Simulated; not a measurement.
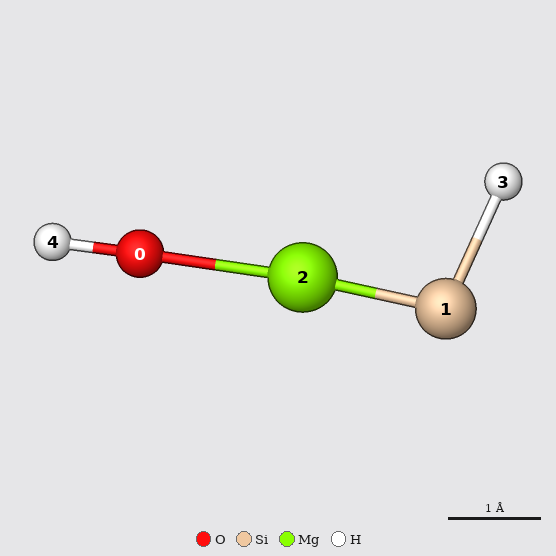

Starting geometry of the run. Atoms are numbered from 0, in the order of the input.

Input file:

```yaml
crystal:
  periodic: [false, false, false]
  atoms:
    - {symbol: O, position_ang: [0.718837, 1.302607, 0.062229]}
    - {symbol: Si, position_ang: [-1.010902, -1.535975, -0.755597]}
    - {symbol: Mg, position_ang: [-0.191145, -0.215757, -0.311553]}
    - {symbol: H, position_ang: [-1.082019, -2.274253, 0.614266]}
    - {symbol: H, position_ang: [1.205766, 2.119981, 0.251172]}
basis:
  gaussian: {orbitals: def2-SVP}
hamiltonian: {xc: pbe, dispersion: d4}
relax: {f_tol: 0.03, max_steps: 250}
```

Command:

```sh
dft run in.yaml --threads 2 --pin off --events-out ev --progress --plain --max-ram 4352MiB
```

Result (its end):

```
mean field -15384.94373681 eV, -565.3862540384 hartree, gradient 1.3e-5 eV, S^2 0.000000; 1 other end points of the search recorded, 0 dependent functions left out
the calculation of the forces begins
reference -15384.94377924 eV, -565.3862555976 hartree; 18, 18 occupied and 42, 42 virtual orbitals, 634 factors
Total energy: -15385.01310161 eV, -565.3888031476 hartree
Atom 0 at     0.874372     1.659194    -0.093095 Å, force     0.000049     0.000846    -0.001706 eV/Å
Atom 1 at    -1.356919    -2.131048    -0.857797 Å, force    -0.002097    -0.003466    -0.000937 eV/Å
Atom 2 at    -0.009990     0.098357    -0.263862 Å, force     0.004486     0.008053     0.000560 eV/Å
Atom 3 at    -1.218853    -2.537936     0.638028 Å, force     0.002800     0.004753     0.000966 eV/Å
Atom 4 at     1.351927     2.308036     0.437243 Å, force    -0.005238    -0.010187     0.001117 eV/Å
Dipole moment:     0.031698    -0.025962     0.191087 e Å
```

Time and hardware: the calculation behind this (5 atoms in its input) took 11 s on 2 threads of Arm Neoverse V2. The host was shared, so the time is rough. The program was a development build.
